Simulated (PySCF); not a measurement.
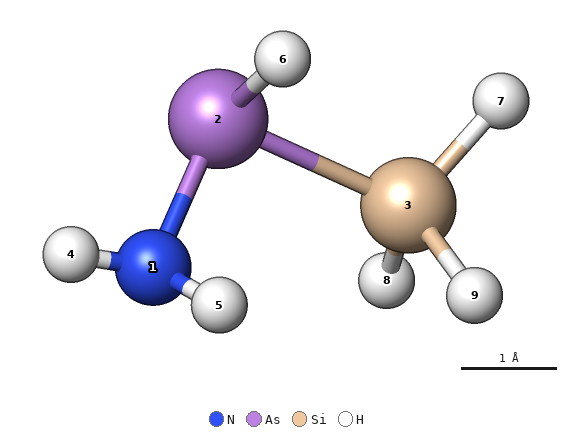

*The structure as given in the input (ball-and-stick view, seen at a tilt; atoms are numbered from 1 in the order of the input).*

**Geometry relaxation, with input and output: SiAsNH₆ (part 1 of 2)**

- system: SiAsNH₆
- method: PBE0/def2-TZVP, RKS, dispersion D4 (PySCF 2.14.0)

The atoms were displaced at random from an optimised geometry. Figures and captions count atoms from 1; the log counts them from 0 in places.

**Input (input.py)**
```python
from pyscf import gto, dft
from pyscf.geomopt.geometric_solver import kernel as optimise

mol = gto.M(
    atom='start.xyz',
    basis='def2-tzvp',
    max_memory=1860,
    verbose=3,
    charge=0,
)

mf = dft.RKS(mol, xc='pbe0')
mf = mf.density_fit(auxbasis='def2-universal-jkfit')
mf.conv_tol = 1e-09
mf.grids.level = 4
mf.max_cycle = 100
mf.disp = 'd4'
converged, mol_eq = optimise(mf, maxsteps=100)
print('converged:', converged)
print(mol_eq.tostring())

mf.reset(mol_eq)
mol = mol_eq
mf.kernel()
etot = mf.e_tot
print(f'total energy: {etot:.8f} hartree')
```

**File start.xyz**
```
9

N     -1.088213     0.761011    -1.199707
As     0.737708     0.415198    -1.000187
Si     0.558938    -1.078180     0.784145
H     -1.252551     1.328120    -1.932409
H     -1.502061     1.124796    -0.271178
H      1.128923     1.614773    -0.070458
H      1.873496    -1.177087     1.476413
H      0.102731    -2.384522     0.318348
H     -0.445331    -0.652337     1.870130
```

Launch command:
```bash
OMP_NUM_THREADS=1 python input.py
```

**What the program printed**
```
#|     Arguments passed to driver run_optimizer():      |#
customengine              <pyscf.geomopt.geometric_solver.PySCFEngine object>
maxiter                   100
----------------------------------------------------------
Custom engine selected.
Bonds will be generated from interatomic distances less than 1.20 times sum of covalent radii
27 internal coordinates being used (instead of 27 Cartesians)
Internal coordinate system (atoms numbered from 1):
Distance 1-2
Distance 1-4
Distance 1-5
Distance 2-3
Distance 2-6
Distance 3-7
Distance 3-8
Distance 3-9
Angle 2-1-4
Angle 2-1-5
Angle 4-1-5
Angle 1-2-3
Angle 1-2-6
Angle 3-2-6
Angle 2-3-7
Angle 2-3-8
Angle 2-3-9
Angle 7-3-8
Angle 7-3-9
Angle 8-3-9
Dihedral 4-1-2-3
Dihedral 4-1-2-6
Dihedral 5-1-2-3
Dihedral 5-1-2-6
Dihedral 1-2-3-7
Dihedral 1-2-3-8
Dihedral 1-2-3-9
Dihedral 6-2-3-7
Dihedral 6-2-3-8
Dihedral 6-2-3-9
Translation-X 1-9
Translation-Y 1-9
Translation-Z 1-9
Rotation-A 1-9
Rotation-B 1-9
Rotation-C 1-9
<class 'geometric.internal.Distance'> : 8
<class 'geometric.internal.Angle'> : 12
<class 'geometric.internal.Dihedral'> : 10
<class 'geometric.internal.TranslationX'> : 1
<class 'geometric.internal.TranslationY'> : 1
<class 'geometric.internal.TranslationZ'> : 1
<class 'geometric.internal.RotationA'> : 1
<class 'geometric.internal.RotationB'> : 1
<class 'geometric.internal.RotationC'> : 1
> ===== Optimization Info: ====
> Job type: Energy minimization
> Maximum number of optimization cycles: 100
> Initial / maximum trust radius (Angstrom): 0.100 / 0.300
> Convergence Criteria:
> Will converge when all 5 criteria are reached:
>  |Delta-E| < 1.00e-06
>  RMS-Grad  < 3.00e-04
>  Max-Grad  < 4.50e-04
>  RMS-Disp  < 1.20e-03
>  Max-Disp  < 1.80e-03
> === End Optimization Info ===

Geometry optimization cycle 1
Cartesian coordinates (Angstrom)
 Atom        New coordinates             dX        dY        dZ
   N  -1.088213   0.761011  -1.199707    0.000000  0.000000  0.000000
  As   0.737708   0.415198  -1.000187    0.000000  0.000000  0.000000
  Si   0.558938  -1.078180   0.784145    0.000000  0.000000 -0.000000
   H  -1.252551   1.328120  -1.932409    0.000000  0.000000  0.000000
   H  -1.502061   1.124796  -0.271178    0.000000 -0.000000  0.000000
   H   1.128923   1.614773  -0.070458    0.000000  0.000000  0.000000
   H   1.873496  -1.177087   1.476413    0.000000  0.000000  0.000000
   H   0.102731  -2.384522   0.318348    0.000000  0.000000  0.000000
   H  -0.445331  -0.652337   1.870130    0.000000  0.000000  0.000000

WARN: Mole.unit (angstrom) is changed to Bohr

converged SCF energy = -2583.28822276659
--------------- DFRKS_Scanner gradients ---------------
         x                y                z
0 N    -0.0022688633     0.0393509391    -0.1049553255
1 As    -0.0002703198    -0.0143925006     0.0022244020
2 Si     0.0103611370    -0.0078431391    -0.0240436490
3 H     0.0155817602    -0.0489638512     0.0551942425
4 H    -0.0144035015     0.0122033305     0.0475202011
5 H     0.0000931277     0.0087649904     0.0044862198
6 H    -0.0009396682     0.0011391353     0.0029892079
7 H     0.0003112996     0.0085160284     0.0047289239
8 H    -0.0084675349     0.0012373942     0.0118548576
----------------------------------------------
cycle 1: E = -2583.28822277  dE = -2583.29  norm(grad) = 0.149152
Step    0 : Gradient = 4.972e-02/1.121e-01 (rms/max) Energy = -2583.2882227666
Hessian Eigenvalues: 2.30000e-02 2.30000e-02 5.00000e-02 ... 2.47947e-01 3.60293e-01 5.97705e-01

Geometry optimization cycle 2
Cartesian coordinates (Angstrom)
 Atom        New coordinates             dX        dY        dZ
   N  -1.091758   0.745721  -1.170011   -0.003545 -0.015290  0.029696
  As   0.737822   0.438155  -0.983076    0.000114  0.022957  0.017111
  Si   0.552119  -1.070907   0.815426   -0.006819  0.007273  0.031281
   H  -1.281789   1.365211  -1.941593   -0.029238  0.037091 -0.009184
   H  -1.518336   1.097997  -0.330339   -0.016275 -0.026799 -0.059161
   H   1.153575   1.582448  -0.052576    0.024652 -0.032325  0.017882
   H   1.882646  -1.186765   1.470375    0.009150 -0.009678 -0.006038
   H   0.101643  -2.396104   0.316182   -0.001088 -0.011582 -0.002166
   H  -0.422038  -0.625159   1.850796    0.023293  0.027178 -0.019334
converged SCF energy = -2583.29898604274
--------------- DFRKS_Scanner gradients ---------------
         x                y                z
0 N    -0.0045518907     0.0056593496    -0.0006505518
1 As     0.0005772891    -0.0001985983     0.0040592524
2 Si     0.0016275471     0.0016143858    -0.0035171089
3 H     0.0004653193    -0.0021869137     0.0012652274
4 H     0.0035280102    -0.0030783564    -0.0022475109
5 H    -0.0002564313    -0.0011895844    -0.0014472142
6 H    -0.0005648040     0.0008130918     0.0011350973
7 H    -0.0013154362    -0.0001121185     0.0004753050
8 H     0.0004878562    -0.0013092897     0.0009267947
----------------------------------------------
cycle 2: E = -2583.29898604  dE = -0.0107633  norm(grad) = 0.0114824
Step    1 : Displace = 3.916e-02/6.688e-02 (rms/max) Trust = 1.000e-01 (=) Grad = 3.827e-03/7.292e-03 (rms/max) E (change) = -2583.2989860427 (-1.076e-02) Quality = 1.010
Hessian Eigenvalues: 2.29711e-02 2.30001e-02 5.00000e-02 ... 2.47248e-01 3.84006e-01 5.85649e-01

Geometry optimization cycle 3
Cartesian coordinates (Angstrom)
 Atom        New coordinates             dX        dY        dZ
   N  -1.089859   0.739061  -1.162225    0.001898 -0.006660  0.007786
  As   0.739567   0.436984  -0.985200    0.001745 -0.001171 -0.002124
  Si   0.550496  -1.073109   0.819874   -0.001623 -0.002202  0.004448
   H  -1.278592   1.358107  -1.938808    0.003197 -0.007105  0.002784
   H  -1.528430   1.107674  -0.329403   -0.010095  0.009677  0.000936
   H   1.154199   1.584390  -0.047666    0.000624  0.001942  0.004910
   H   1.885796  -1.195726   1.464212    0.003150 -0.008961 -0.006163
   H   0.110345  -2.398498   0.313505    0.008702 -0.002394 -0.002677
   H  -0.429387  -0.609458   1.840966   -0.007349  0.015701 -0.009830
converged SCF energy = -2583.29922707483
--------------- DFRKS_Scanner gradients ---------------
         x                y                z
0 N    -0.0002408109     0.0010665507    -0.0006247771
1 As    -0.0000571070    -0.0009128020     0.0007269898
2 Si     0.0003133351     0.0006169619    -0.0011261070
3 H     0.0000622536    -0.0001473617    -0.0001539875
4 H     0.0003284733    -0.0006950361     0.0004265864
5 H     0.0000119115     0.0002672152    -0.0001238005
6 H    -0.0000950458     0.0004778831     0.0003346635
7 H    -0.0005399849    -0.0000630731     0.0000821232
8 H     0.0002152832    -0.0005987177     0.0004570658
----------------------------------------------
cycle 3: E = -2583.29922707  dE = -0.000241032  norm(grad) = 0.00262151
Step    2 : Displace = 1.081e-02/2.004e-02 (rms/max) Trust = 1.414e-01 (+) Grad = 8.738e-04/1.322e-03 (rms/max) E (change) = -2583.2992270748 (-2.410e-04) Quality = 1.278
Hessian Eigenvalues: 2.11774e-02 2.30000e-02 4.99966e-02 ... 2.45642e-01 4.05245e-01 5.91376e-01

Geometry optimization cycle 4
Cartesian coordinates (Angstrom)
 Atom        New coordinates             dX        dY        dZ
   N  -1.090727   0.735016  -1.156293   -0.000867 -0.004045  0.005933
  As   0.740245   0.439087  -0.984725    0.000678  0.002103  0.000475
  Si   0.551452  -1.074369   0.821857    0.000956 -0.001260  0.001983
   H  -1.280538   1.349184  -1.937487   -0.001945 -0.008922  0.001322
   H  -1.530837   1.117567  -0.330343   -0.002407  0.009893 -0.000940
   H   1.154405   1.583370  -0.043453    0.000206 -0.001020  0.004214
   H   1.887207  -1.204842   1.463530    0.001411 -0.009116 -0.000682
   H   0.117096  -2.399264   0.311057    0.006751 -0.000766 -0.002448
   H  -0.433917  -0.597999   1.831283   -0.004530  0.011459 -0.009683
converged SCF energy = -2583.29927139913
--------------- DFRKS_Scanner gradients ---------------
         x                y                z
0 N     0.0005243309    -0.0002188939     0.0002539979
1 As    -0.0001953522    -0.0002756404    -0.0000323066
2 Si    -0.0001484570     0.0000077914     0.0001903700
3 H    -0.0001444655     0.0004405676    -0.0001253065
4 H    -0.0001994354    -0.0001366736    -0.0001717364
5 H     0.0000728233     0.0001098469    -0.0000351697
6 H     0.0000824251     0.0001242470    -0.0001006806
7 H    -0.0000151771     0.0000456318    -0.0000592040
8 H     0.0000216765    -0.0000855839     0.0000788776
----------------------------------------------
cycle 4: E = -2583.2992714  dE = -4.43243e-05  norm(grad) = 0.000974836
Step    3 : Displace = 8.533e-03/1.578e-02 (rms/max) Trust = 2.000e-01 (+) Grad = 3.249e-04/6.224e-04 (rms/max) E (change) = -2583.2992713991 (-4.432e-05) Quality = 1.150
Hessian Eigenvalues: 1.60360e-02 2.30037e-02 4.99868e-02 ... 2.44809e-01 4.05269e-01 5.92457e-01

Geometry optimization cycle 5
Cartesian coordinates (Angstrom)
 Atom        New coordinates             dX        dY        dZ
   N  -1.091255   0.733539  -1.152672   -0.000528 -0.001477  0.003620
  As   0.740964   0.440642  -0.984774    0.000719  0.001555 -0.000049
  Si   0.552430  -1.074770   0.820807    0.000978 -0.000401 -0.001051
   H  -1.283015   1.341313  -1.938132   -0.002477 -0.007871 -0.000646
   H  -1.527554   1.124361  -0.328129    0.003283  0.006794  0.002214
   H   1.153569   1.584161  -0.042180   -0.000836  0.000791  0.001272
   H   1.886173  -1.208479   1.465816   -0.001034 -0.003637  0.002286
   H   0.119174  -2.399728   0.309370    0.002078 -0.000464 -0.001686
   H  -0.435876  -0.594812   1.825476   -0.001959  0.003187 -0.005807
converged SCF energy = -2583.29928090709
--------------- DFRKS_Scanner gradients ---------------
         x                y                z
0 N     0.0005046425    -0.0002874604    -0.0001022531
1 As    -0.0002216322    -0.0001304371    -0.0000679484
2 Si    -0.0001406046    -0.0000443533     0.0003239497
3 H    -0.0000764374     0.0002976050     0.0000022268
4 H    -0.0002689862     0.0000328089     0.0000685493
5 H     0.0000617426     0.0000835521    -0.0000023523
6 H     0.0000643463     0.0000072864    -0.0001479515
7 H     0.0000775806     0.0000232090    -0.0000369462
8 H    -0.0000021805     0.0000289366    -0.0000382625
----------------------------------------------
cycle 5: E = -2583.29928091  dE = -9.50797e-06  norm(grad) = 0.000874552
Step    4 : Displace = 5.036e-03/8.096e-03 (rms/max) Trust = 2.828e-01 (+) Grad = 2.915e-04/5.897e-04 (rms/max) E (change) = -2583.2992809071 (-9.508e-06) Quality = 1.559
Hessian Eigenvalues: 7.31568e-03 2.30140e-02 4.99766e-02 ... 2.39942e-01 4.19261e-01 5.88921e-01

Geometry optimization cycle 6
Cartesian coordinates (Angstrom)
 Atom        New coordinates             dX        dY        dZ
   N  -1.091863   0.731489  -1.145986   -0.000608 -0.002050  0.006686
  As   0.742710   0.443247  -0.985032    0.001746  0.002604 -0.000258
  Si   0.553990  -1.075200   0.818195    0.001560 -0.000430 -0.002612
   H  -1.288129   1.326269  -1.939776   -0.005114 -0.015044 -0.001644
   H  -1.520117   1.136502  -0.324209    0.007437  0.012141  0.003920
   H   1.152572   1.585970  -0.041044   -0.000997  0.001809  0.001137
   H   1.883548  -1.212897   1.470980   -0.002625 -0.004418  0.005164
   H   0.121197  -2.399863   0.305489    0.002023 -0.000136 -0.003881
   H  -0.438819  -0.592686   1.817277   -0.002943  0.002126 -0.008199
converged SCF energy = -2583.29928972867
--------------- DFRKS_Scanner gradients ---------------
         x                y                z
0 N     0.0000422529    -0.0000419103    -0.0002558702
1 As    -0.0000856659     0.0000208719    -0.0000239262
2 Si    -0.0000288752    -0.0000277085     0.0001782226
3 H     0.0000397085     0.0000096270     0.0001468385
4 H    -0.0000568082     0.0000258306     0.0000837298
5 H     0.0000141898     0.0000280750     0.0000252550
6 H     0.0000169934    -0.0000866519    -0.0000965189
7 H     0.0000956709    -0.0000225937     0.0000266348
8 H    -0.0000387211     0.0001054238    -0.0000850606
----------------------------------------------
cycle 6: E = -2583.29928973  dE = -8.82158e-06  norm(grad) = 0.000440251
Step    5 : Displace = 8.809e-03/1.558e-02 (rms/max) Trust = 3.000e-01 (+) Grad = 1.468e-04/2.627e-04 (rms/max) E (change) = -2583.2992897287 (-8.822e-06) Quality = 1.203
Hessian Eigenvalues: 5.73492e-03 2.30109e-02 4.99688e-02 ... 2.37345e-01 4.17060e-01 5.94903e-01

Geometry optimization cycle 7
Cartesian coordinates (Angstrom)
 Atom        New coordinates             dX        dY        dZ
   N  -1.091845   0.731129  -1.143677    0.000017 -0.000360  0.002309
  As   0.743358   0.443854  -0.984884    0.000648  0.000608  0.000148
  Si   0.554346  -1.075407   0.817469    0.000356 -0.000208 -0.000726
   H  -1.289994   1.320450  -1.941059   -0.001865 -0.005819 -0.001283
   H  -1.517684   1.141329  -0.323326    0.002432  0.004827  0.000883
   H   1.152775   1.586720  -0.041295    0.000203  0.000749 -0.000252
   H   1.882566  -1.213500   1.473025   -0.000982 -0.000604  0.002045
   H   0.121175  -2.399489   0.303463   -0.000022  0.000374 -0.002026
   H  -0.439357  -0.594267   1.816331   -0.000538 -0.001581 -0.000947
converged SCF energy = -2583.29929140705
--------------- DFRKS_Scanner gradients ---------------
         x                y                z
0 N    -0.0000915815     0.0000209262    -0.0001787385
1 As     0.0000180877     0.0000406426     0.0000058333
2 Si     0.0000080573     0.0000032013     0.0000400840
3 H     0.0000397402    -0.0000299881     0.0000926691
4 H     0.0000124035    -0.0000014392     0.0000719253
5 H    -0.0000065722    -0.0000045992     0.0000122363
6 H    -0.0000017360    -0.0000548309    -0.0000287491
7 H     0.0000408433    -0.0000236040     0.0000371249
8 H    -0.0000203883     0.0000606381    -0.0000529917
----------------------------------------------
cycle 7: E = -2583.29929141  dE = -1.67839e-06  norm(grad) = 0.000274622
Step    6 : Displace = 3.153e-03/6.005e-03 (rms/max) Trust = 3.000e-01 (=) Grad = 9.154e-05/2.019e-04 (rms/max) E (change) = -2583.2992914071 (-1.678e-06) Quality = 1.378
Hessian Eigenvalues: 4.73831e-03 2.29693e-02 4.97640e-02 ... 2.39391e-01 4.14936e-01 5.87790e-01
```

Time and hardware: the PySCF run behind this (9 atoms in its input) took 5.5 min on one thread of Intel Xeon at 2.7 GHz. The host was shared with other jobs, which can slow a run.
